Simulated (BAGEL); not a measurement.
# C2H5Ge− (SMILES C=[CH][GeH2-]): HF/3-21G (density fitting with qzvpp-jkfit)

Aim: the vertical ionisation energy of C2H5Ge− at HF/3-21G (density fitting with qzvpp-jkfit), from 2 runs. 

The calculation is run with BAGEL 1.2.2.

4 further runs of the same task are left out: 2 that didn't finish, 2 set aside as unsound or not needed.

## (1) The structure to begin with

C2H5Ge−: 8 atoms, total charge -1, spin state singlet. SMILES: `C=[CH][GeH2-]`. The shape comes from GFN2-xTB, which is rough for such elements, and wasn't checked as a minimum. This is one conformer, not always the lowest.

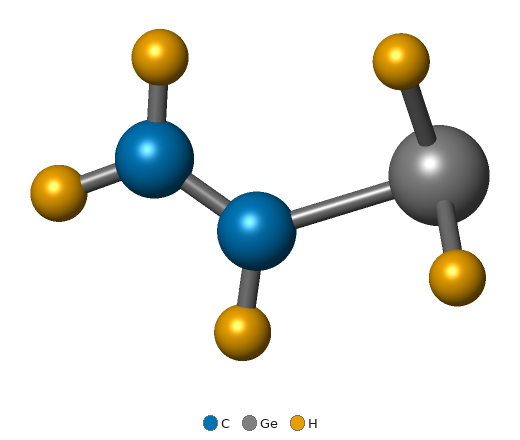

The structure, seen from a chosen angle (carbon blue, germanium grey, hydrogen amber).

## (2) A single-point energy at HF/3-21G (density fitting with qzvpp-jkfit)

File hf.json:

```json
{ "bagel": [

{
  "title": "molecule",
  "basis": "3-21g",
  "df_basis": "qzvpp-jkfit",
  "angstrom": true,
  "geometry": [
    { "atom": "C", "xyz": [   -0.711790,    1.012370,    0.479350 ] },
    { "atom": "C", "xyz": [   -0.552040,   -0.211240,    0.003670 ] },
    { "atom": "Ge", "xyz": [    0.856560,   -0.867380,   -1.285720 ] },
    { "atom": "H", "xyz": [    0.030060,    1.780430,    0.294800 ] },
    { "atom": "H", "xyz": [   -1.561520,    1.342010,    1.086600 ] },
    { "atom": "H", "xyz": [   -1.354590,   -0.922480,    0.230360 ] },
    { "atom": "H", "xyz": [    1.219190,   -2.155570,   -0.256120 ] },
    { "atom": "H", "xyz": [    2.074130,    0.021860,   -0.552940 ] }
  ]
},
{ "title": "hf", "charge": -1 },
{ "title": "print", "file": "orbitals.molden", "orbitals": true }

]}
```

Launch:

```sh
$ BAGEL_NUM_THREADS=1 BAGEL hf.json > hf.out
```

Standard output:

```text
* using 1 threads per process

  ===============================================================
  ===============================================================

  *** Geometry ***

  { "atom" : "C", "xyz" : [     -1.345088,      1.913102,      0.905840 ] },
  { "atom" : "C", "xyz" : [     -1.043204,     -0.399186,      0.006935 ] },
  { "atom" : "Ge", "xyz" : [      1.618664,     -1.639111,     -2.429659 ] },
  { "atom" : "H", "xyz" : [      0.056805,      3.364525,      0.557091 ] },
  { "atom" : "H", "xyz" : [     -2.950845,      2.536031,      2.053376 ] },
  { "atom" : "H", "xyz" : [     -2.559804,     -1.743235,      0.435317 ] },
  { "atom" : "H", "xyz" : [      2.303935,     -4.073437,     -0.483997 ] },
  { "atom" : "H", "xyz" : [      3.919538,      0.041309,     -1.044905 ] },

  Number of auxiliary basis functions:      506

  Since a DF basis is specified, we compute 2- and 3-index integrals:
    o Being stored without compression. Storage requirement is 0.010 GB

  Number of basis functions:       50
  Number of electrons      :       49

    * METHOD: MOLECULE                             0.17

  *** RHF ***

  === Nuclear Repulsion ===
   153.6109757559

      * DIIS with orbital gradients will be used.

  === RHF iteration (3-21g) ===
      0      -2143.41599567          0.01671495           0.03
      1      -2143.47910143          0.00593118           0.03
      2      -2143.48884703          0.00153597           0.03
      3      -2143.48971547          0.00039640           0.03
      4      -2143.48977199          0.00012423           0.03
      5      -2143.48978413          0.00003566           0.03
      6      -2143.48978502          0.00000993           0.03
      7      -2143.48978511          0.00000264           0.03
      8      -2143.48978512          0.00000067           0.03
      9      -2143.48978512          0.00000022           0.03
     10      -2143.48978512          0.00000009           0.03
     11      -2143.48978512          0.00000004           0.03
     12      -2143.48978512          0.00000001           0.03
     13      -2143.48978512          0.00000001           0.03
    * SCF iteration converged.

    * Permanent dipole moment:
           (    0.711814,    -0.367216,    -0.206319) a.u.

    * METHOD: HF                                   0.57

    * METHOD: PRINT                                0.00

  ===============================================================
```

Wall time 0.87 s (1 thread of Arm Neoverse V2, shared host).

## (3) Doublet neutral C2H5Ge at the same level

File job.json:

```json
{ "bagel": [

{
  "title": "molecule",
  "basis": "3-21g",
  "df_basis": "qzvpp-jkfit",
  "angstrom": true,
  "geometry": [
    { "atom": "C", "xyz": [   -0.711790,    1.012370,    0.479350 ] },
    { "atom": "C", "xyz": [   -0.552040,   -0.211240,    0.003670 ] },
    { "atom": "Ge", "xyz": [    0.856560,   -0.867380,   -1.285720 ] },
    { "atom": "H", "xyz": [    0.030060,    1.780430,    0.294800 ] },
    { "atom": "H", "xyz": [   -1.561520,    1.342010,    1.086600 ] },
    { "atom": "H", "xyz": [   -1.354590,   -0.922480,    0.230360 ] },
    { "atom": "H", "xyz": [    1.219190,   -2.155570,   -0.256120 ] },
    { "atom": "H", "xyz": [    2.074130,    0.021860,   -0.552940 ] }
  ]
},
{ "title": "uhf", "nopen": 1 },
{ "title": "print", "file": "orbitals.molden", "orbitals": true }

]}
```

Launch:

```sh
$ BAGEL_NUM_THREADS=1 BAGEL job.json > job.out
```

Standard output:

```text
* using 1 threads per process

  ===============================================================
  ===============================================================

  *** Geometry ***

  { "atom" : "C", "xyz" : [     -1.345088,      1.913102,      0.905840 ] },
  { "atom" : "C", "xyz" : [     -1.043204,     -0.399186,      0.006935 ] },
  { "atom" : "Ge", "xyz" : [      1.618664,     -1.639111,     -2.429659 ] },
  { "atom" : "H", "xyz" : [      0.056805,      3.364525,      0.557091 ] },
  { "atom" : "H", "xyz" : [     -2.950845,      2.536031,      2.053376 ] },
  { "atom" : "H", "xyz" : [     -2.559804,     -1.743235,      0.435317 ] },
  { "atom" : "H", "xyz" : [      2.303935,     -4.073437,     -0.483997 ] },
  { "atom" : "H", "xyz" : [      3.919538,      0.041309,     -1.044905 ] },

  Number of auxiliary basis functions:      506

  Since a DF basis is specified, we compute 2- and 3-index integrals:
    o Being stored without compression. Storage requirement is 0.010 GB

  Number of basis functions:       50
  Number of electrons      :       49

    * METHOD: MOLECULE                             0.17

  *** Open-shell HF ***

  === Nuclear Repulsion ===
   153.6109757559

      * DIIS with orbital gradients will be used.

  === UHF iteration (3-21g) ===
      0      -2143.37189023          0.02942337           0.07
      1      -2143.43372726          0.01056839           0.06
      2      -2143.44246801          0.00486273           0.06
      3      -2143.44416990          0.00096966           0.06
      4      -2143.44460430          0.00036467           0.06
      5      -2143.44473703          0.00018675           0.06
      6      -2143.44491438          0.00009377           0.06
      7      -2143.44503255          0.00009221           0.06
      8      -2143.44509066          0.00009167           0.06
      9      -2143.44542103          0.00008417           0.06
     10      -2143.44613412          0.00007562           0.06
     11      -2143.44602122          0.00005043           0.06
     12      -2143.44609984          0.00004978           0.06
     13      -2143.44618110          0.00001764           0.06
     14      -2143.44619152          0.00000845           0.06
     15      -2143.44619319          0.00000461           0.06
     16      -2143.44619334          0.00000312           0.06
     17      -2143.44619332          0.00000185           0.06
     18      -2143.44619338          0.00000043           0.06
     19      -2143.44619338          0.00000026           0.06
     20      -2143.44619338          0.00000017           0.06
     21      -2143.44619338          0.00000011           0.06
     22      -2143.44619338          0.00000008           0.06
     23      -2143.44619338          0.00000005           0.06
     24      -2143.44619338          0.00000003           0.06
     25      -2143.44619338          0.00000002           0.06
     26      -2143.44619338          0.00000001           0.06
     27      -2143.44619338          0.00000001           0.06
    * SCF iteration converged.

    * S^2 (UHF) is 0.8841

    * Permanent dipole moment:
           (    0.356738,    -0.119287,     0.630864) a.u.

    * METHOD: UHF                                  1.91

    * METHOD: PRINT                                0.00

  ===============================================================
```

It took 2.2 s on 1 thread of Arm Neoverse V2, shared host.

## (4) Outcome

At HF/3-21G (density fitting with qzvpp-jkfit):

```
                                                              quantity           value
                                         singlet C2H5Ge−: total energy  -2143.48979 Eh
                                          singlet C2H5Ge−: HOMO energy        -2.00 eV
                                          singlet C2H5Ge−: LUMO energy         9.30 eV
singlet C2H5Ge−: HOMO–LUMO gap (to an unbound level, set by the basis)        11.30 eV
                                  doublet neutral C2H5Ge: total energy  -2143.44619 Eh
                                 doublet neutral C2H5Ge: dipole moment          1.87 D
                                          doublet neutral C2H5Ge: ⟨S²⟩           0.884
                   vertical detachment energy (to the doublet neutral)        1.186 eV
```

Removing an electron at fixed nuclei costs 1.19 eV (27 kcal/mol). The negative HOMO energy of the first species, 2.00 eV, lies 0.81 eV above that difference. ⟨S²⟩ (doublet neutral C2H5Ge) is 0.88 where a pure doublet has 0.75: the reference is spin-contaminated.
